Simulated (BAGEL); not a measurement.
**C3H4FO− (SMILES C/C(F)=C/[O-]) at HF/STO-3G (density fitting with qzvpp-jkfit)**

What is the vertical ionisation energy of C3H4FO− at HF/STO-3G (density fitting with qzvpp-jkfit)? 

Program for the calculation: BAGEL 1.2.2.

1 further run of the same task is left out (set aside as unsound or not needed).

### Step 1. The structure to begin with

The species is C3H4FO− (9 atoms), meant as a singlet with charge -1. As SMILES, `C/C(F)=C/[O-]`. The coordinates come from a GFN2-xTB relaxation.

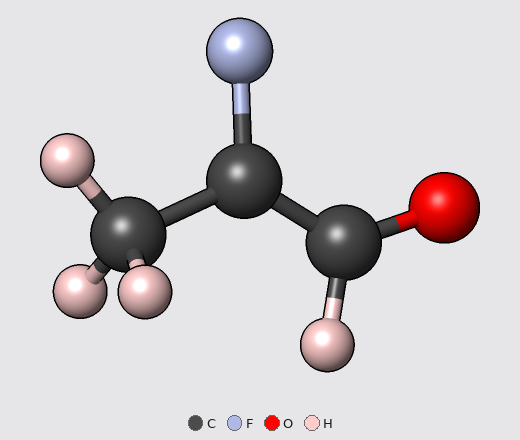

The structure, seen from a chosen angle (carbon dark grey, fluorine light blue, oxygen red, hydrogen pink).

### Step 2. The energy at HF/STO-3G (density fitting with qzvpp-jkfit)

Contents of input.json:

```json
{ "bagel" : [

{
  "title" : "molecule",
  "basis" : "sto-3g",
  "df_basis" : "qzvpp-jkfit",
  "angstrom" : "true",
  "geometry" : [
    { "atom" : "C", "xyz" : [      -0.137570,      -1.127310,      -0.168040 ] },
    { "atom" : "C", "xyz" : [       0.454960,       0.246450,      -0.046560 ] },
    { "atom" : "F", "xyz" : [       1.844410,       0.239410,      -0.317990 ] },
    { "atom" : "C", "xyz" : [      -0.198780,       1.387470,       0.278890 ] },
    { "atom" : "O", "xyz" : [       0.187420,       2.576190,       0.409980 ] },
    { "atom" : "H", "xyz" : [      -0.557440,      -1.487990,       0.779840 ] },
    { "atom" : "H", "xyz" : [       0.644020,      -1.822580,      -0.474140 ] },
    { "atom" : "H", "xyz" : [      -0.939420,      -1.169790,      -0.915270 ] },
    { "atom" : "H", "xyz" : [      -1.297620,       1.158140,       0.453290 ] }
  ]
},

{ "title" : "hf", "charge" : -1 },

{ "title" : "print", "file" : "orbitals.molden", "orbitals" : "true" }

]}
```

Run with:

```sh
$ BAGEL_NUM_THREADS=1 BAGEL input.json > input.out
```

Output:

```text
* using 1 threads per process

  ===============================================================
  ===============================================================

  *** Geometry ***

  { "atom" : "C", "xyz" : [     -0.259970,     -2.130307,     -0.317550 ] },
  { "atom" : "C", "xyz" : [      0.859750,      0.465723,     -0.087986 ] },
  { "atom" : "F", "xyz" : [      3.485430,      0.452419,     -0.600914 ] },
  { "atom" : "C", "xyz" : [     -0.375640,      2.621938,      0.527026 ] },
  { "atom" : "O", "xyz" : [      0.354172,      4.868294,      0.774750 ] },
  { "atom" : "H", "xyz" : [     -1.053409,     -2.811894,      1.473684 ] },
  { "atom" : "H", "xyz" : [      1.217021,     -3.444177,     -0.895995 ] },
  { "atom" : "H", "xyz" : [     -1.775247,     -2.210583,     -1.729610 ] },
  { "atom" : "H", "xyz" : [     -2.452146,      2.188567,      0.856594 ] },

  Number of auxiliary basis functions:      451

  Since a DF basis is specified, we compute 2- and 3-index integrals:
    o Being stored without compression. Storage requirement is 0.003 GB

  Number of basis functions:       29
  Number of electrons      :       39

    * METHOD: MOLECULE                             0.12

  *** RHF ***

  === Nuclear Repulsion ===
   163.2117717501

      * DIIS with orbital gradients will be used.

  === RHF iteration (sto-3g) ===
      0       -286.00959577          0.02285746           0.01
      1       -286.12660680          0.01592087           0.01
      2       -286.18570073          0.00211643           0.01
      3       -286.18814425          0.00051138           0.01
      4       -286.18832015          0.00017371           0.01
      5       -286.18834006          0.00005146           0.01
      6       -286.18834175          0.00001837           0.01
      7       -286.18834196          0.00000549           0.01
      8       -286.18834198          0.00000259           0.01
      9       -286.18834198          0.00000072           0.01
     10       -286.18834198          0.00000022           0.01
     11       -286.18834198          0.00000007           0.01
     12       -286.18834198          0.00000003           0.01
     13       -286.18834198          0.00000001           0.01
    * SCF iteration converged.

    * Permanent dipole moment:
           (    0.120394,     1.420901,     0.225026) a.u.

    * METHOD: HF                                   0.25

    * METHOD: PRINT                                0.00

  ===============================================================
```

Run time: 0.54 s. Hardware: 1 thread of Arm Neoverse V2, shared host; peak memory 0.082 GiB.

### Step 3. Doublet neutral C3H4FO, same level

Contents of job.json:

```json
{ "bagel" : [

{
  "title" : "molecule",
  "basis" : "sto-3g",
  "df_basis" : "qzvpp-jkfit",
  "angstrom" : "true",
  "geometry" : [
    { "atom" : "C", "xyz" : [   -0.137570,   -1.127310,   -0.168040 ] },
    { "atom" : "C", "xyz" : [    0.454960,    0.246450,   -0.046560 ] },
    { "atom" : "F", "xyz" : [    1.844410,    0.239410,   -0.317990 ] },
    { "atom" : "C", "xyz" : [   -0.198780,    1.387470,    0.278890 ] },
    { "atom" : "O", "xyz" : [    0.187420,    2.576190,    0.409980 ] },
    { "atom" : "H", "xyz" : [   -0.557440,   -1.487990,    0.779840 ] },
    { "atom" : "H", "xyz" : [    0.644020,   -1.822580,   -0.474140 ] },
    { "atom" : "H", "xyz" : [   -0.939420,   -1.169790,   -0.915270 ] },
    { "atom" : "H", "xyz" : [   -1.297620,    1.158140,    0.453290 ] }
  ]
},
{ "title" : "uhf", "nopen" : 1 },
{ "title" : "print", "file" : "orbitals.molden", "orbitals" : "true" }

]}
```

Run with:

```sh
$ BAGEL_NUM_THREADS=1 BAGEL job.json > job.out
```

Output:

```text
* using 1 threads per process

  ===============================================================
  ===============================================================

  *** Geometry ***

  { "atom" : "C", "xyz" : [     -0.259970,     -2.130307,     -0.317550 ] },
  { "atom" : "C", "xyz" : [      0.859750,      0.465723,     -0.087986 ] },
  { "atom" : "F", "xyz" : [      3.485430,      0.452419,     -0.600914 ] },
  { "atom" : "C", "xyz" : [     -0.375640,      2.621938,      0.527026 ] },
  { "atom" : "O", "xyz" : [      0.354172,      4.868294,      0.774750 ] },
  { "atom" : "H", "xyz" : [     -1.053409,     -2.811894,      1.473684 ] },
  { "atom" : "H", "xyz" : [      1.217021,     -3.444177,     -0.895995 ] },
  { "atom" : "H", "xyz" : [     -1.775247,     -2.210583,     -1.729610 ] },
  { "atom" : "H", "xyz" : [     -2.452146,      2.188567,      0.856594 ] },

  Number of auxiliary basis functions:      451

  Since a DF basis is specified, we compute 2- and 3-index integrals:
    o Being stored without compression. Storage requirement is 0.003 GB

  Number of basis functions:       29
  Number of electrons      :       39

    * METHOD: MOLECULE                             0.12

  *** Open-shell HF ***

  === Nuclear Repulsion ===
   163.2117717501

      * DIIS with orbital gradients will be used.

  === UHF iteration (sto-3g) ===
      0       -286.06599942          0.05762086           0.03
      1       -286.20568029          0.04639898           0.03
      2       -286.29450945          0.02776635           0.03
      3       -286.34571295          0.00315080           0.03
      4       -286.35762045          0.00242948           0.03
      5       -286.36677495          0.00169279           0.03
      6       -286.37132266          0.00061017           0.03
      7       -286.37150772          0.00017756           0.03
      8       -286.37154217          0.00004409           0.03
      9       -286.37154725          0.00001555           0.03
     10       -286.37154809          0.00000349           0.03
     11       -286.37154826          0.00000160           0.03
     12       -286.37154832          0.00000095           0.03
     13       -286.37154835          0.00000079           0.03
     14       -286.37154836          0.00000061           0.03
     15       -286.37154836          0.00000048           0.03
     16       -286.37154836          0.00000039           0.03
     17       -286.37154836          0.00000027           0.03
     18       -286.37154837          0.00000012           0.03
     19       -286.37154837          0.00000005           0.03
     20       -286.37154837          0.00000002           0.03
     21       -286.37154837          0.00000001           0.03
    * SCF iteration converged.

    * S^2 (UHF) is 1.0288

    * Permanent dipole moment:
           (    0.483300,     0.740991,     0.034269) a.u.

    * METHOD: UHF                                  0.66

    * METHOD: PRINT                                0.00

  ===============================================================
```

It took 0.95 s on 1 thread of Arm Neoverse V2, shared host; peak memory 0.082 GiB.

### Step 4. Results

Level: HF/STO-3G (density fitting with qzvpp-jkfit).

```
                                                              quantity          value
                                         singlet C3H4FO−: total energy  -286.18834 Eh
                                          singlet C3H4FO−: HOMO energy        3.06 eV
                                          singlet C3H4FO−: LUMO energy       17.52 eV
singlet C3H4FO−: HOMO–LUMO gap (to an unbound level, set by the basis)       14.46 eV
                                  doublet neutral C3H4FO: total energy  -286.37155 Eh
                                 doublet neutral C3H4FO: dipole moment         2.25 D
                                          doublet neutral C3H4FO: ⟨S²⟩          1.029
                   vertical detachment energy (to the doublet neutral)      -4.985 eV
```

**Reading.** The species is unbound against losing an electron at this level, by 4.99 eV (−481 kJ/mol); missing correlation or diffuse functions can give that sign where the real anion is bound. In a minimal basis such a difference can be off by several eV, whatever the method. The HOMO (singlet C3H4FO−) lies at positive energy, 3.06 eV: the electron is unbound at this level or held by a compact basis; values depend on the basis. ⟨S²⟩ (doublet neutral C3H4FO) is 1.03 where a pure doublet has 0.75: the reference is spin-contaminated.
